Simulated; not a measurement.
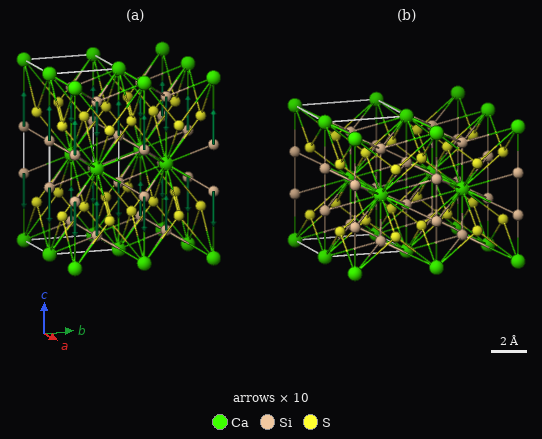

The structure of a crystal of CaSi2S2 (a generated structure, set up in I4/mmm) (coarse preliminary run) before (left) and after (right) a relaxation, at one scale. The green arrows give the displacements (the part carried along by the change of the cell is left out), 10 times their true length.

The picture is a ball-and-stick view of the conventional cell (2 times the calculation's cell), repeated 2 × 2 × 1 with one cell outlined, seen slightly off an axis. Lengths and directions refer to the drawn axes.

The calculation used DFT PBE, scalar-relativistic, plane waves, PAW. Set-up: plane-wave cutoff 420 eV; k-point mesh 6 × 6 × 6; occupations gaussian; smearing width 0.1 eV; no spin polarisation; cell and atoms relaxed; force threshold 0.04 eV/Å; at most 70 steps.

> Summarise the run.

The largest moves relative to the cell, 0.22 Å, are those of Si atoms. Ca and S stay in place. The volume changes by +3.3 %, with a = b 4.299 → 5.058 Å (+17.7 %), c 10.741 → 8.015 Å (−25.4 %). Some distances before and after: Ca–Si 3.977 → 2.752 Å, Ca–Si 3.344 → 3.791 Å, Si–Si 2.788 → 2.511 Å, Ca–S 3.440 → 3.227 Å. Bond angles that change, for instance: Ca–S–Ca 77.4° → 103.2°, Ca–S–Ca 127.6° → 112.7°. The space group stays I4/mmm (No. 139). After 8 accepted moves (10 points after the start) the energy has fallen by 272 meV per atom. The largest force component goes from 0.45 to 0.012 eV/Å. Pressure: 1.09 GPa at the start and 0.19 GPa at the end. The line search rejected the trial step at point 7 of the run, counted from 0. The SCF was repeated once at an unchanged geometry on a basis and grid sized afresh for the cell, which shifted the energy by 3.5 meV per atom at most.

Timing: the PBE cell relaxation behind this (5 atoms in its input) took 86 s on one thread of Arm Neoverse N1, with a peak memory of 0.38 GiB. Launch command: `dft run input.yaml --threads 1 --pin off --max-ram 2560MiB --backend cpu --events-out ev --progress --plain --runs-dir out`. The host was shared with other jobs. The program was a development build.
